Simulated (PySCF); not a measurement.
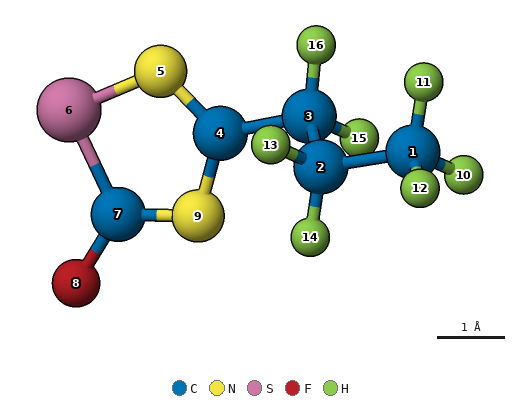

**Figure 1.** The structure (ball-and-stick view, seen at an oblique angle; atoms are numbered from 1 in the order of the input).

Excited-state calculation of C5H7FN2S

System: C5H7FN2S, SMILES CCCc1nsc(F)n1.
Method: TDDFT PBE0/def2-SVPD, vertical, gas phase, core orbitals frozen in the response (PySCF 2.14.0).

The geometry comes from this level: GFN2-xTB. It belongs to a series of runs on one base structure; here: PBE0/def2-SVPD; 25 states; grid level 4.

Output:
```
coarse grid: 14608 points
cycle   1  E = -801.1167503294  dE =  1.565e+00  |g| = 6.440e-01  |ddm| = 6.393e+00
cycle   2  E = -800.9565230695  dE =  1.602e-01  |g| = 1.083e+00  |ddm| = 3.092e+00
cycle   3  E = -801.2044807236  dE = -2.480e-01  |g| = 1.594e-01  |ddm| = 2.276e+00
cycle   4  E = -801.2098776117  dE = -5.397e-03  |g| = 6.301e-02  |ddm| = 3.333e-01
cycle   5  E = -801.2107133468  dE = -8.357e-04  |g| = 1.872e-02  |ddm| = 1.130e-01
cycle   6  E = -801.2107764752  dE = -6.313e-05  |g| = 7.018e-03  |ddm| = 4.212e-02
cycle   7  E = -801.2107865052  dE = -1.003e-05  |g| = 2.502e-03  |ddm| = 1.604e-02
cycle   8  E = -801.2107879856  dE = -1.480e-06  |g| = 3.471e-04  |ddm| = 4.992e-03
final grid: 366280 points
cycle   9  E = -801.2962616585  dE = -3.647e-05  |g| = 9.921e-03  |ddm| = 1.246e-01
cycle  10  E = -801.2962270151  dE =  3.464e-05  |g| = 1.489e-02  |ddm| = 4.504e-02
cycle  11  E = -801.2962857618  dE = -5.875e-05  |g| = 2.661e-03  |ddm| = 3.232e-02
cycle  12  E = -801.2962874624  dE = -1.701e-06  |g| = 3.511e-04  |ddm| = 5.437e-03
cycle  13  E = -801.2962874824  dE = -2.003e-08  |g| = 2.035e-04  |ddm| = 8.340e-04
cycle  14  E = -801.2962874912  dE = -8.777e-09  |g| = 5.519e-05  |ddm| = 3.756e-04
cycle  15  E = -801.2962874918  dE = -6.619e-10  |g| = 2.736e-05  |ddm| = 1.455e-04
```

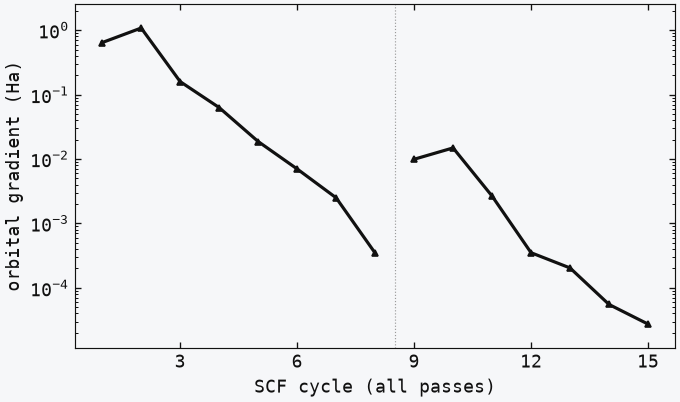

**Figure 2.** Convergence of the self-consistent field: orbital gradient against the SCF cycle. The dotted line marks the change from a coarse to the final integration grid. The first 8 cycles use a coarse grid, the final grid takes over at cycle 9, and the field converges after 15 cycles in all.

```
converged SCF energy = -801.2962874918

Static polarisability (au): isotropic 90.174, principal 66.285 84.687 119.551

Singlet excitations
state   eV       nm        f      main configurations
  1   5.5298    224.2   0.00171   H-1->L 0.96
  2   5.7201    216.8   0.00005   H->L+1 0.94
  3   5.8247    212.9   0.10669   H->L 0.90
  4   6.4610    191.9   0.00171   H-3->L 0.87
  5   6.5926    188.1   0.01318   H-1->L+1 0.95
  6   6.8338    181.4   0.01272   H-2->L 0.74, H->L+2 0.11
  7   7.1583    173.2   0.00372   H-2->L+1 0.81, H->L+3 0.10
  8   7.2541    170.9   0.02248   H->L+3 0.57, H->L+2 0.27, H-2->L+1 0.11
  9   7.3664    168.3   0.00567   H-1->L+2 0.68, H-1->L+3 0.17
 10   7.4200    167.1   0.13517   H->L+2 0.34, H->L+3 0.22, H-4->L 0.20
 11   7.4521    166.4   0.04303   H-4->L 0.64, H->L+2 0.13
 12   7.6907    161.2   0.10975   H-5->L 0.30, H-3->L+1 0.29, H-6->L 0.21
 13   7.7474    160.0   0.00267   H->L+4 0.29, H-6->L 0.27, H->L+5 0.17
 14   7.8076    158.8   0.00920   H-5->L 0.45, H-6->L 0.23, H->L+4 0.14
 15   7.8614    157.7   0.03902   H-6->L 0.19, H-3->L+1 0.18, H->L+4 0.16
 16   8.0900    153.3   0.03252   H-1->L+3 0.74, H-1->L+2 0.18
 17   8.1226    152.6   0.00338   H->L+5 0.57, H->L+4 0.32
 18   8.2542    150.2   0.00833   H->L+6 0.87
 19   8.3638    148.2   0.00722   H-3->L+2 0.39, H->L+7 0.29, H-3->L+3 0.08
 20   8.3790    148.0   0.00370   H->L+7 0.56, H-3->L+2 0.27
 21   8.4247    147.2   0.00924   H-4->L+1 0.77
 22   8.5205    145.5   0.01972   H-1->L+4 0.52, H-1->L+5 0.18
 23   8.5922    144.3   0.00674   H-2->L+3 0.68, H-2->L+2 0.21
 24   8.6922    142.6   0.05622   H-5->L+1 0.76, H-6->L+1 0.09
 25   8.7891    141.1   0.01596   H-7->L 0.41, H-6->L+1 0.14, H-5->L+1 0.11

Triplet excitations (Tamm-Dancoff, eV): 4.0406 5.0576
```

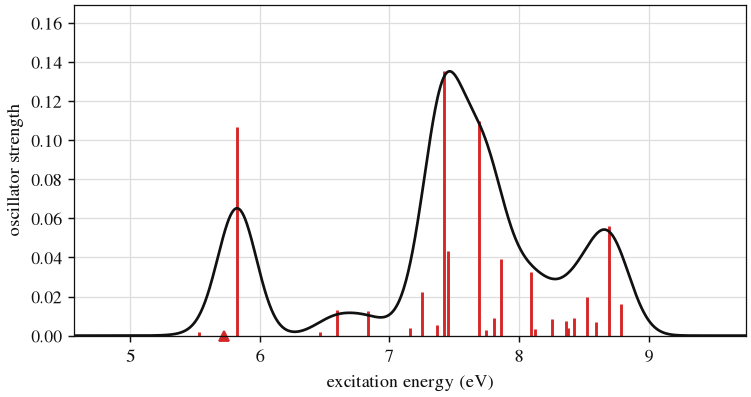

**Figure 3.** Computed excitations as sticks (degenerate states added up, dark ones marked on the axis), with a Gaussian envelope of 0.35 eV full width at half maximum, scaled to the tallest. Of the 25 states the lowest lies at 5.53 eV (f = 0.002); the strongest line is at 7.42 eV, or 167 nm (f = 0.135).

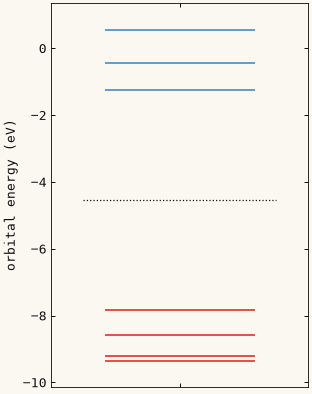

**Figure 4.** Orbital energies near the frontier; the dotted line parts filled from empty levels, and levels within 0.02 eV of each other stand side by side. Highest filled −7.82 eV, lowest empty −1.23 eV, 6.59 eV apart.

This output came from the following input.

The input:
```
{"job": {"kind": "uv", "xc": "PBE0", "basis": "def2-SVPD", "nstates": 25, "ntriplets": 2, "tda": false, "grid": 4}, "charge": 0, "multiplicity": 1}
C     -2.569422     0.239799     0.271383
C     -1.084438     0.383535     0.574126
C     -0.259134    -0.658543    -0.190267
C      1.188856    -0.479246     0.080045
N      1.887928    -1.371289     0.725156
S      3.440047    -0.891398     0.896931
C      3.056763     0.581494     0.041090
F      3.956437     1.506899    -0.192126
N      1.829475     0.649684    -0.323614
H     -2.760404     0.378268    -0.790434
H     -2.922643    -0.748128     0.558360
H     -3.140481     0.982631     0.822762
H     -0.914541     0.257162     1.645271
H     -0.739985     1.379659     0.292039
H     -0.430105    -0.534402    -1.261467
H     -0.545952    -1.667182     0.106819
```

The first line tells a small driver script what to run in PySCF; the rest is the geometry in Å.

Command:
```bash
OMP_NUM_THREADS=1 python <driver script> task.json out
```

Results in brief:

- outcome: converged
- total energy: −801.296287 hartree
- HOMO: −7.82 eV
- LUMO: −1.23 eV
- dipole moment: 0.58 D
- mean polarisability: 90.17 a.u.
- lowest singlet excitation: 5.53 eV
- hardware: 1 CPU thread, shared host
- wall time: 85 s
- peak memory: 1 GiB

Notes:

Settings chosen away from the usual ones: PBE0/def2-SVPD; 25 states; grid level 4.

Hardware used: one thread of Arm Neoverse V2. The machine was shared with other jobs.
